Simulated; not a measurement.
**Single-point calculation of Sc$_{3}$SiF**

The run: single-point calculation of Sc$_{3}$SiF (P1, 10 atoms in the cell). Method and program: DFT PBE, scalar-relativistic, plane waves, PAW, spin-polarised.

The structure was made by a generator, so it may or may not be a known phase. Figures and captions count atoms from 1; the log counts them from 0 in places.

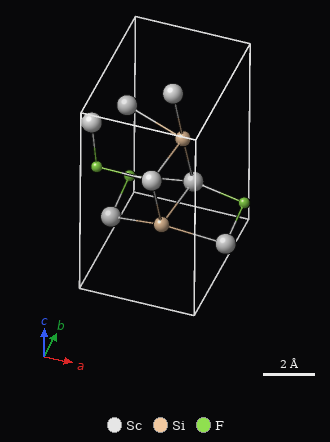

The input geometry (ball-and-stick view of the cell of the calculation, seen at an oblique angle).

### Input file
```yaml
crystal:
  lattice:
    - [5.0350661033, 0.0, 0.0]
    - [0.0157344464, 5.3532623798, 0.0]
    - [0.0669198838, 2.6628926983, 7.6548459646]
  atoms:
    - { symbol: Sc, position: [0.0587857548, 0.7330856147, 0.6501129876] }
    - { symbol: Sc, position: [0.0420548899, 0.4858689526, 0.1486862535] }
    - { symbol: Sc, position: [0.5342395383, 0.1839151279, 0.5958178229] }
    - { symbol: Sc, position: [0.5494451181, 0.5356963977, 0.9003221786] }
    - { symbol: Sc, position: [0.0486948765, 0.0973235693, 0.8988650255] }
    - { symbol: Sc, position: [0.5674659302, 0.8910401367, 0.2069286176] }
    - { symbol: Si, position: [0.5625268557, 0.7003157248, 0.5553595923] }
    - { symbol: Si, position: [0.5388439427, 0.3660207802, 0.2461904812] }
    - { symbol: F, position: [0.0208159019, 0.8704636148, 0.1674677167], spin: 1.0 }
    - { symbol: F, position: [0.0771271921, 0.1362700814, 0.6302493241], spin: 1.0 }
basis:
  ecutwfc: 420
kpoints:
  mp_grid: { grid: [4, 4, 2] }
hamiltonian:
  xc: pbe
scf:
  occupations: { method: gaussian, width: 0.1 }
  lower_state_search: "off"
output:
  forces: true
  stress: true
  eigenvalues: true
  populations: true
magnetization:
  spin_polarized: true
```

Machine: 1 thread of Intel Xeon @ 2.70GHz, 189 GiB of memory available, shared host.

Launched with:
```bash
dft run input.yaml --threads 1 --pin off --max-ram 2560MiB --backend cpu --events-out ev --progress --plain --runs-dir out
```

### What the program printed
```
Engine: dft, x86_64-unknown-linux-gnu
Pseudopotentials: kind: paw
Pseudopotential: Sc, paw, valence charge 11, recommended cutoff 420 eV (normal), Sc.paw
Pseudopotential: Si, paw, valence charge 4, recommended cutoff 420 eV (normal), Si.paw
Pseudopotential: F, paw, valence charge 7, recommended cutoff 420 eV (normal), F.paw
Functional definition: PBE
  parameter kappa = 0.804
  parameter beta = 0.06672455060314922
  exchange = pbe_x(kappa = kappa, mu = beta*pi^2/3)
  correlation = pbe_c(beta = beta)
Crystal: 10 atoms, lattice volume = 206.329 Å³
Basis set: ecut = 420 eV, 4025 PW (Γ), exchange–correlation on 72×72×120 points (8 copies of the dense FFT grid, shifted against one another)
Bands: 55, of which v1, the nominal top of the filled ones, is band 44 counted from 1 (43 counted from 0)
Symmetry: 1 space group operations
Space group: P1 (ITA 1), of the structure as read, at distance tolerance 5.9e-5 Å
Magnetic group: BNS 1.1 (UNI 1), of the structure as read, at distance tolerance 5.9e-5 Å
k-points: 20 of 32 (time reversal used)
Non-local potential: Sc, projectors of the file, l = 0: 3, l = 1: 2, l = 2: 3, l = 3: 1
Non-local potential: Si, projectors of the file, l = 0: 2, l = 1: 2, l = 2: 2
Non-local potential: F, projectors of the file, l = 0: 2, l = 1: 2, l = 2: 1
PAW form: soft (Blöchl's): semilocal exchange-correlation on the pseudo side does not see the compensation charge
PAW one-centre angular grid: Sc, 590 points (default); XC on 64 Gauss nodes
PAW one-centre angular grid: Si, 110 points (default); XC on 64 Gauss nodes
PAW one-centre angular grid: F, 110 points (default); XC on 64 Gauss nodes
Initial density: superposition of atomic densities (chi_scale 0.1, normalization cell, long waves kept (reshape's long-wave potential 0.51 eV rms))
Starting moments: Σ|m| = 2 μB on 2 of 10 sites
Initial wavefunctions: pseudopotential atomic-orbital guess
Functional: x = pbe(κ = 0.804, μ = 0.2195149727645171), c = pbe(β = 0.06672455060314922)
SCF iter   1: F=—  HF=-15776.391482 eV  |F-HF|=—  |Δ(HF+E_count)|=         —  Δρ=2.60e-1 (↑2.60e-1 ↓2.08e-1)  dr2=8.26e2  dr2_m=1.52e0  M=1.431 μB ∫|m|=1.442 μB  β_m=0.30  ethr=3.10e-3  ⟨swp⟩=7.5  Hψ=9797  notcnv=0
preconditioner: auto → Kerker (q_TF=auto, 2.367 Å⁻¹)  [metal: Δε(μ)=0.001 eV  Ē_g=5.134 eV  σ=0.100 eV  W_gap=0.00  n_scr=44 (ndim 8)  ℏωp=16.3 eV  f_vac=0.000  D(μ)=14.24/eV (n_scr^D=158)]
spin=Collinear: Kerker preconditioning applied to the charge; magnetization (m = ρ↑ − ρ↓) channel mixes plain (no charge-response kernel on spin).
SCF iter   2: F=—  HF=-15716.741621 eV  |F-HF|=—  |Δ(HF+E_count)|=    5.96e1  Δρ=7.35e-2 (↑4.64e-2 ↓7.35e-2)  dr2=2.45e1  dr2_m=1.14e0  M=0.095 μB ∫|m|=0.300 μB  β_m=0.30  ethr=3.10e-3  ⟨swp⟩=11.4  Hψ=13123  notcnv=0  defer=133
SCF iter   3: F=—  HF=-15713.386730 eV  |F-HF|=—  |Δ(HF+E_count)|=    3.35e0  Δρ=4.18e-2 (↑2.90e-2 ↓4.18e-2)  dr2=1.36e1  dr2_m=5.87e-1  M=0.065 μB ∫|m|=0.257 μB  β_m=0.30  ethr=3.10e-3  ⟨swp⟩=4.2  Hψ=4886  notcnv=0  defer=110
SCF iter   4: F=—  HF=-15710.938880 eV  |F-HF|=—  |Δ(HF+E_count)|=    2.45e0  Δρ=4.01e-2 (↑4.01e-2 ↓2.23e-2)  dr2=1.50e1  dr2_m=3.23e-1  M=0.055 μB ∫|m|=0.237 μB  β_m=0.30  ethr=3.10e-3  ⟨swp⟩=7.7  Hψ=6223  notcnv=0  defer=135
SCF iter   5: F=—  HF=-15709.781345 eV  |F-HF|=—  |Δ(HF+E_count)|=    1.16e0  Δρ=2.71e-2 (↑2.71e-2 ↓1.31e-2)  dr2=5.91e0  dr2_m=1.93e-1  M=0.038 μB ∫|m|=0.167 μB  β_m=0.30  ethr=3.10e-3  ⟨swp⟩=4.8  Hψ=3556  notcnv=0  defer=134
Mixer restart at iter 5: flushing history
spin-set hold released at iteration 5 (site moments contracting): the magnetisation degrees of freedom join the quasi-Newton model from the next iteration; the mixer history was flushed
SCF iter   6: F=—  HF=-15709.239278 eV  |F-HF|=—  |Δ(HF+E_count)|=   5.42e-1  Δρ=1.32e-2 (↑1.32e-2 ↓7.78e-3)  dr2=1.97e0  dr2_m=1.09e-1  M=0.033 μB ∫|m|=0.124 μB  β_m=0.42  ethr=3.10e-3  ⟨swp⟩=5.2  Hψ=3710  notcnv=0  defer=137
SCF iter   7: F=—  HF=-15709.032481 eV  |F-HF|=—  |Δ(HF+E_count)|=   2.07e-1  Δρ=6.06e-3 (↑5.99e-3 ↓6.06e-3)  dr2=9.24e-1  dr2_m=2.74e-2  M=0.019 μB ∫|m|=0.071 μB  β_m=0.65  ethr=2.23e-3  ⟨swp⟩=4.2  Hψ=3090  notcnv=0  defer=120
SCF iter   8: F=—  HF=-15708.858529 eV  |F-HF|=—  |Δ(HF+E_count)|=   1.74e-1  Δρ=3.25e-3 (↑2.30e-3 ↓3.25e-3)  dr2=1.08e-1  dr2_m=2.91e-3  M=-0.003 μB ∫|m|=0.012 μB  β_m=0.63  ethr=1.05e-3  ⟨swp⟩=5.5  Hψ=3605  notcnv=0  defer=131
SCF iter   9: F=—  HF=-15708.843868 eV  |F-HF|=—  |Δ(HF+E_count)|=   1.47e-2  Δρ=2.09e-3 (↑2.09e-3 ↓1.01e-3)  dr2=1.52e-2  dr2_m=2.77e-3  M=-0.004 μB ∫|m|=0.017 μB  β_m=0.75  ethr=1.23e-4  ⟨swp⟩=3.1  Hψ=3614  notcnv=0  defer=112
SCF iter  10: F=—  HF=-15708.845714 eV  |F-HF|=—  |Δ(HF+E_count)|=   1.85e-3  Δρ=6.00e-4 (↑4.05e-4 ↓6.00e-4)  dr2=4.21e-3  dr2_m=9.43e-5  M=-0.001 μB ∫|m|=0.006 μB  β_m=0.78  ethr=1.73e-5  ⟨swp⟩=2.3  Hψ=3090  notcnv=0  defer=109
SCF iter  11: F=—  HF=-15708.846155 eV  |F-HF|=—  |Δ(HF+E_count)|=   4.41e-4  Δρ=3.36e-4 (↑2.99e-4 ↓3.36e-4)  dr2=1.54e-3  dr2_m=4.41e-6  M=-0.001 μB ∫|m|=0.002 μB  β_m=0.74  ethr=4.78e-6  ⟨swp⟩=2.5  Hψ=2751  notcnv=0  defer=107
SCF iter  12: F=—  HF=-15708.846186 eV  |F-HF|=—  |Δ(HF+E_count)|=   3.14e-5  Δρ=1.14e-4 (↑1.03e-4 ↓1.14e-4)  dr2=2.34e-4  dr2_m=2.81e-6  M=-0.000 μB ∫|m|=0.001 μB  β_m=0.87  ethr=1.75e-6  ⟨swp⟩=2.2  Hψ=2682  notcnv=0  defer=106
SCF iter  13: F=—  HF=-15708.846240 eV  |F-HF|=—  |Δ(HF+E_count)|=   5.36e-5  Δρ=8.78e-5 (↑8.51e-5 ↓8.78e-5)  dr2=1.51e-4  dr2_m=3.99e-7  M=-0.000 μB ∫|m|=0.001 μB  β_m=0.74  ethr=2.66e-7  ⟨swp⟩=2.4  Hψ=2931  notcnv=0  defer=106
SCF iter  14: F=—  HF=-15708.846232 eV  |F-HF|=—  |Δ(HF+E_count)|=   8.09e-6  Δρ=4.83e-5 (↑4.83e-5 ↓3.35e-5)  dr2=2.20e-5  dr2_m=3.96e-7  M=-0.000 μB ∫|m|=0.001 μB  β_m=0.69  ethr=1.72e-7  ⟨swp⟩=2.2  Hψ=2572  notcnv=0  defer=106
SCF iter  15: F=—  HF=-15708.846374 eV  |F-HF|=—  |Δ(HF+E_count)|=   1.42e-4  Δρ=1.39e-5 (↑1.39e-5 ↓1.05e-5)  dr2=2.68e-6  dr2_m=4.66e-8  M=-0.000 μB ∫|m|=0.000 μB  β_m=0.79  ethr=2.50e-8  ⟨swp⟩=2.1  Hψ=3090  notcnv=0  defer=105
SCF iter  16: F=—  HF=-15708.846374 eV  |F-HF|=—  |Δ(HF+E_count)|=   1.92e-7  Δρ=8.31e-6 (↑8.15e-6 ↓8.31e-6)  dr2=1.14e-6  dr2_m=3.20e-9  M=-0.000 μB ∫|m|=0.000 μB  β_m=0.72  ethr=3.05e-9  ⟨swp⟩=2.9  Hψ=3161  notcnv=0  defer=105
SCF iter  17: F=—  HF=-15708.846374 eV  |F-HF|=—  |Δ(HF+E_count)|=   5.02e-8  Δρ=3.01e-6 (↑3.01e-6 ↓2.68e-6)  dr2=1.70e-7  dr2_m=7.13e-10  M=-0.000 μB ∫|m|=0.000 μB  β_m=0.69  ethr=1.29e-9  ⟨swp⟩=2.1  Hψ=2466  notcnv=0  defer=105
iter 18 did not close the SCF: its close was put off for a magnetic moment that had not settled (scf_convergence_deferred on its scf_iter line)
SCF iter  18: F=-15708.846374 eV  HF=-15708.846374 eV  |F-HF|=2.12e-8  |Δ(HF+E_count)|=  2.64e-10  Δρ=2.16e-6 (↑1.52e-6 ↓2.16e-6)  dr2=2.86e-8  dr2_m=4.76e-10  M=-0.000 μB ∫|m|=0.000 μB  β_m=0.59  ethr=1.14e-10  ⟨swp⟩=20.6  Hψ=12544  notcnv=0
iter 19 did not close the SCF: its close was put off for a magnetic moment that had not settled (scf_convergence_deferred on its scf_iter line)
SCF iter  19: F=-15708.846374 eV  HF=-15708.846374 eV  |F-HF|=3.04e-10  |Δ(HF+E_count)|=   3.43e-9  Δρ=8.67e-7 (↑8.67e-7 ↓5.23e-7)  dr2=3.31e-9  dr2_m=4.76e-10  M=-0.000 μB ∫|m|=0.000 μB  β_m=0.70  ethr=3.25e-11  ⟨swp⟩=1.0  Hψ=5301  notcnv=0
SCF iter  20: F=-15708.846374 eV  HF=-15708.846374 eV  |F-HF|=2.14e-9  |Δ(HF+E_count)|=   1.12e-9  Δρ=4.26e-7 (↑4.26e-7 ↓3.45e-7)  dr2=2.84e-9  dr2_m=5.88e-11  M=-0.000 μB ∫|m|=0.000 μB  ethr=3.76e-12  ⟨swp⟩=1.0  Hψ=5170  notcnv=0
WARN: the starting moments were not kept: the SCF closed with an absolute magnetisation of 4.7e-5 μB, where they sum to 2 μB in size (2 sites). That is at most 0.1 of that sum. Measured as dr2_m measures the in/out step, that magnetisation stands 8.7e-11 eV from none, at or under the dr2_threshold of 1.0e-7 eV: it is no larger than a step whose dr2_m would equal this threshold. The system may hold no moment; this SCF shows only that its start led to no more than that. To try another start: raise the starting moments (crystal.atoms[].spin, magnetization.per_species, magnetization.initial_magnetization, or on a non-collinear deck that types none of these the spinor_matrix: blocks that start its atoms; where the total moment is fixed, keep their sum and leave initial_magnetization as it is; typed ones take the place of any that the run laid by itself, positive ones on a crystal's lanthanoids without a Hubbard term where scf.initial_density.shell_occupations: [] is typed) or, if the notice of its spin-set hold's release reads "site moments contracting" or "site moments show no strong build", lengthen the hold (scf.mixing.spin_hold: { on: { confirm: 4 } }). Each may lead to a state that holds a moment. A second SCF, from the converged charge density, with the starting moments and any scf.initial_density.shell_occupations laid on it anew, would have followed, and was not run: the deck does not ask for one (magnetization.retry_lost_moments is false, the default). To let it run, set magnetization.retry_lost_moments: true and run the deck again, where that key's refused combinations let it; where memory then withholds it, that run's warning says so.
SCF 1 converged in 20 iterations: F = -15708.846374 eV  dr2 = 2.84e-9
  greatest PAW one-centre occupation: 0.998 electrons in one spin orbital (limit 2), on the Sc atom at site 4 (counted from 0), in its partial waves of l = 0
```

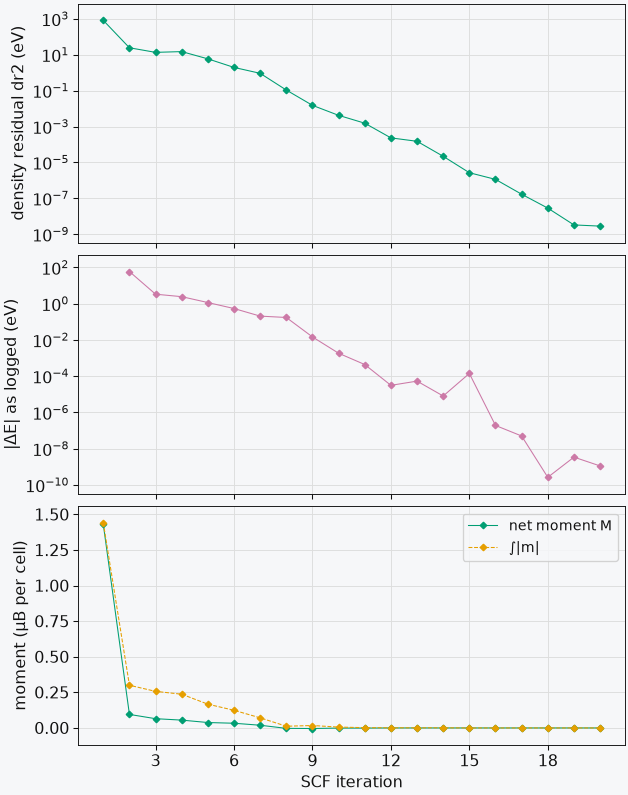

Convergence of the self-consistent field: density residual dr2, size of the energy change and magnetic moment against the SCF iteration. The residual falls almost steadily, with no more than small rises. The net moment goes from 1.4 to 0.0 μB per cell, and ∫|m| falls to zero.

```
SCF converged after 20 iterations
Magnetization: -0.0000 μB (44.0000 up, 44.0000 down)
Absolute magnetization: 0.0000 μB (∫|ρ↑−ρ↓|, with the PAW one-centre terms)
Spin contamination: 0.0000 ħ² per cell (⟨S²⟩ above its minimum at these occupations)
Per-site moments (μB) at R_I (Å): [(-4.4477927007186975e-6, 0.8716888413386777), (4.724438096351516e-6, 0.8728875048883397), (-1.4920985458379858e-7, 0.9573488609686254), (-1.2796136322287488e-6, 1.0895318383958372), (-1.6098670274229208e-6, 0.8743293984909436), (3.064227631262739e-7, 0.9527340925931213), (1.3831097165766889e-7, 1.0895318383958372), (-5.190120571673524e-7, 1.0900478028881424), (-6.868960044333316e-7, 0.8728875048883397), (-9.224594871784583e-7, 0.8716888413386777)]
Free energy (F): -15708.846374 eV
Harris-Foulkes:  -15708.846374 eV  (|F-HF|=2.14e-9)
Internal energy: -15708.808730 eV  (E = F + TS)
E sigma→0 (E₀):  -15708.827552 eV
Entropy (-TS):   -0.037644 eV (-3.764 meV/atom)
Fermi energy:    8.640146 eV
--- Per-component energies (eV) ---
  E_band       = -1128.607516
  E_kinetic    = 2060.124198
  E_local      = -7072.601959  (includes V_loc(G=0)·N_el)
  E_nonlocal   = 696.056321
  E_hartree    = 2547.426973
  E_xc         = -897.331501
  E_vxc        = -1074.655911  (∫ρ·V_xc dr)
  E_paw        = -7158.896546  (= ΣΔE_a)
  E_vpaw       = -832.387767  (= ΣTr[D̂ρ^β])
  E_aug_tail   = 0.004214  (compensation charges beyond the density's cutoff)
  E_ewald      = -5883.590430
  E_smearing   = -0.037644  (= −TS)
  E_closure    = 0.000000  (closes the sum)
  Σ components = -15708.846374   (vs F -15708.846374, Δ=0.00e0)
--- Forces (eV/Å), atoms counted from 1 ---
  atom   1  Sc    -0.01646422    -0.02604296     0.03427203
  atom   2  Sc    -0.00349422     0.02229296     0.00950012
  atom   3  Sc    -0.00546518     0.07046046    -0.02860684
  atom   4  Sc     0.00158054    -0.02428916    -0.01100733
  atom   5  Sc     0.02364921     0.00013468    -0.00084322
  atom   6  Sc    -0.01087771    -0.08165611    -0.04607813
  atom   7  Si     0.00209666     0.02743727     0.01129616
  atom   8  Si    -0.00009002    -0.01820654     0.01489492
  atom   9  F      0.00263124     0.01867841     0.01607277
  atom  10  F      0.00641803     0.01119211     0.00047217
  max |Σ_I F_I| component: 2.74e-5 eV/Å
--- Stress (GPa, compression-positive) ---
        0.143367      -0.003122       0.013484
       -0.003122       0.152653      -0.043125
        0.013484      -0.043125      -0.046786
  P = ⅓ Tr σ = 0.0831 GPa (0.831 kbar)
--- Band table (eV; the first three rows and the last of 40) ---
  k-point 0 ↑: bands = ["-41.6410", "-41.3049", "-41.2920", "-41.2869", "-41.2665", "-40.6344", "-20.8322", "-20.3902", "-20.2260", "-20.1626", "-20.1502", "-20.1017", "-20.0522", "-19.9304", "-19.9040", "-19.8700", "-19.8503", "-19.8346", "-19.8144", "-19.8095", "-19.7944", "-19.2852", "-19.2673", "-19.2461", "-17.5021", "-17.1879", "0.1671", "0.4519", "0.5906", "0.6201", "0.7048", "0.7934", "0.8998", "1.5151", "5.3341", "6.3227", "6.4435", "6.8191", "7.5205", "7.5298", "7.6638", "7.8299", "8.1717", "8.2357", "8.5990", "8.9096", "9.0391", "9.2949", "9.6348", "9.7954", "9.8418", "9.9505", "10.2179", "10.2766", "10.3925"]
  k-point 1 ↑: bands = ["-41.6410", "-41.3050", "-41.2920", "-41.2869", "-41.2665", "-40.6344", "-20.8317", "-20.3918", "-20.2245", "-20.1614", "-20.1526", "-20.0996", "-20.0532", "-19.9276", "-19.9076", "-19.8666", "-19.8522", "-19.8349", "-19.8198", "-19.8039", "-19.7949", "-19.2855", "-19.2673", "-19.2461", "-17.4998", "-17.1900", "0.3390", "0.3894", "0.5760", "0.6475", "0.7267", "0.7790", "0.9733", "1.1952", "5.4648", "6.4154", "6.5036", "6.8085", "7.3531", "7.5263", "7.6186", "8.2535", "8.2656", "8.2705", "8.3088", "8.9669", "9.1414", "9.3359", "9.4549", "9.8259", "9.8667", "9.9915", "10.1512", "10.2648", "10.4271"]
  k-point 2 ↑: bands = ["-41.6407", "-41.3044", "-41.2916", "-41.2876", "-41.2670", "-40.6344", "-20.8524", "-20.3773", "-20.2211", "-20.1545", "-20.1480", "-20.0986", "-20.0813", "-19.9225", "-19.9033", "-19.8695", "-19.8533", "-19.8377", "-19.8160", "-19.8113", "-19.7940", "-19.2840", "-19.2680", "-19.2464", "-17.4817", "-17.1791", "0.1913", "0.4687", "0.5330", "0.6069", "0.6636", "0.8443", "0.9358", "1.5962", "5.3595", "5.7559", "6.2009", "6.8151", "7.1747", "7.3020", "7.5602", "7.9386", "8.3543", "8.7282", "8.7960", "8.8991", "8.9487", "9.2374", "9.6784", "9.7424", "9.8706", "9.9542", "10.2212", "10.2728", "10.4612"]
  k-point 19 ↓: bands = ["-41.6402", "-41.3020", "-41.2897", "-41.2896", "-41.2687", "-40.6350", "-20.9091", "-20.4321", "-20.1993", "-20.1772", "-20.1705", "-20.0739", "-20.0549", "-19.9190", "-19.8975", "-19.8934", "-19.8788", "-19.8524", "-19.8443", "-19.7774", "-19.7569", "-19.2683", "-19.2662", "-19.2544", "-17.3978", "-17.1160", "0.2159", "0.2953", "0.3378", "0.4853", "0.6581", "0.8520", "1.5013", "1.6486", "5.3832", "5.7286", "5.7994", "5.8386", "6.5759", "7.2776", "7.4325", "8.1776", "8.3248", "8.5919", "8.8693", "9.1539", "9.1956", "9.3982", "9.5170", "9.7495", "10.2151", "10.3482", "10.5065", "10.5279", "10.6345"]
--- Löwdin populations: 10 sites ---
  site symbol       q [e]    m [muB]
     0     Sc     10.3815    -0.0000
     1     Sc     10.3776     0.0000
     2     Sc     10.4140    -0.0000
     3     Sc     10.6154    -0.0000
     4     Sc     10.4984    -0.0000
     5     Sc     10.4088     0.0000
     6     Si      4.8694     0.0000
     7     Si      4.8720    -0.0000
     8      F      7.4446    -0.0000
     9      F      7.4445    -0.0000
  spilling = 0.007655 (of n_electrons = 88.000000)
```

### File populations.tsv
```
# site	symbol	l	j	q_up	q_dn
# orbitals = lowdin
# n_electrons = 88.000000
# spilling = 0.007655
0	Sc	0_3S	-	0.982332	0.982332
0	Sc	0_4S	-	0.304502	0.304503
0	Sc	1_3P	-	2.994149	2.994149
0	Sc	2_3D	-	0.909780	0.909790
1	Sc	0_3S	-	0.982394	0.982394
1	Sc	0_4S	-	0.304841	0.304840
1	Sc	1_3P	-	2.994129	2.994129
1	Sc	2_3D	-	0.907435	0.907425
2	Sc	0_3S	-	0.982261	0.982261
2	Sc	0_4S	-	0.277324	0.277324
2	Sc	1_3P	-	2.993827	2.993827
2	Sc	2_3D	-	0.953573	0.953574
3	Sc	0_3S	-	0.981024	0.981024
3	Sc	0_4S	-	0.360373	0.360374
3	Sc	1_3P	-	2.995090	2.995090
3	Sc	2_3D	-	0.971214	0.971216
4	Sc	0_3S	-	0.986423	0.986423
4	Sc	0_4S	-	0.407749	0.407750
4	Sc	1_3P	-	2.995314	2.995314
4	Sc	2_3D	-	0.859709	0.859712
5	Sc	0_3S	-	0.982347	0.982347
5	Sc	0_4S	-	0.276326	0.276326
5	Sc	1_3P	-	2.993856	2.993856
5	Sc	2_3D	-	0.951891	0.951891
6	Si	0_3S	-	0.709793	0.709793
6	Si	1_3P	-	1.724928	1.724928
7	Si	0_3S	-	0.710169	0.710170
7	Si	1_3P	-	1.725847	1.725848
8	F	0_2S	-	0.939631	0.939631
8	F	1_2P	-	2.782691	2.782691
9	F	0_2S	-	0.939761	0.939761
9	F	1_2P	-	2.782496	2.782497
```

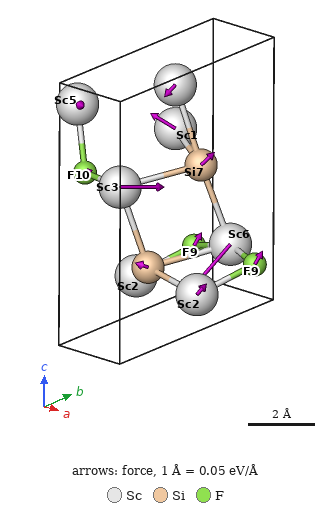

Forces on the atoms as pink arrows (ball-and-stick view of the cell of the calculation, seen slightly off an axis; atoms are numbered from 1 in the order of the input). The largest act on Sc6 (0.09 eV/Å); Sc3 (0.08 eV/Å); Sc1 (0.05 eV/Å); Si7 (0.03 eV/Å). The geometry is not a stationary point of this energy.

### Results in brief

```csv
quantity,value
outcome,converged
space group (tolerance 0.01 Å),P1 (1)
electrons treated,88
free energy,−15708.8464 eV
Fermi energy,8.640 eV
gap on the k-point mesh,none (metallic)
net moment of the cell,0.00 μB
integrated absolute moment,0.00 μB
pressure,0.08 GPa
largest force (length of the vector),0.094 eV/Å
wall time,83 s
peak memory,0.64 GiB
```

### Remarks

Warnings of the run: some starting moments were not kept.
